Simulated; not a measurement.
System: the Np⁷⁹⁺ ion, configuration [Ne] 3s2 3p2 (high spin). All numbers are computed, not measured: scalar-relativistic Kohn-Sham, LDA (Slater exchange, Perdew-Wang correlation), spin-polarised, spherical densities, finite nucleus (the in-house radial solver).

```
Z 93
configuration [Ne] 3s2 3p2 4s0 3d0
relativity scalar-relativistic
functional lda,pw
spin polarised
nucleus finite rms 5.7436 fm
c 137.035999084
```

Wanted: the number of electrons inside radius r (solid) and the radial density 4πr²ρ (dashed).

The count levels off at 14 electrons. Half of them lie within 0.0542 bohr, 90 % within 0.154 bohr and 99 % within 0.234 bohr. The radial density has a minimum at 0.0182 bohr, where the count stands at 1.9; this parts the shells that the density resolves.

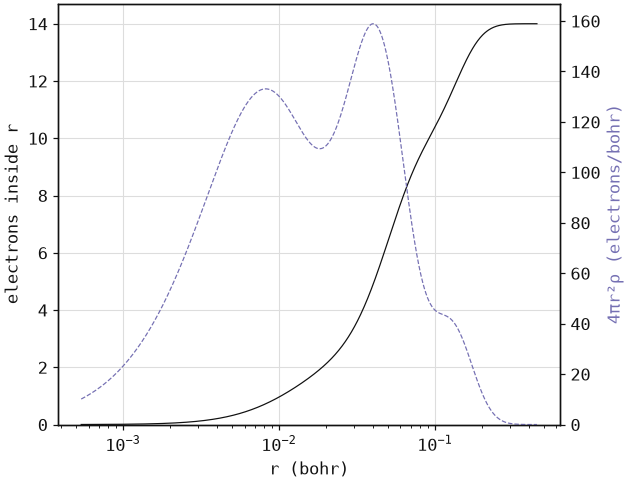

The run behind this took 0.15 s (wall time) on one thread (processor not recorded).
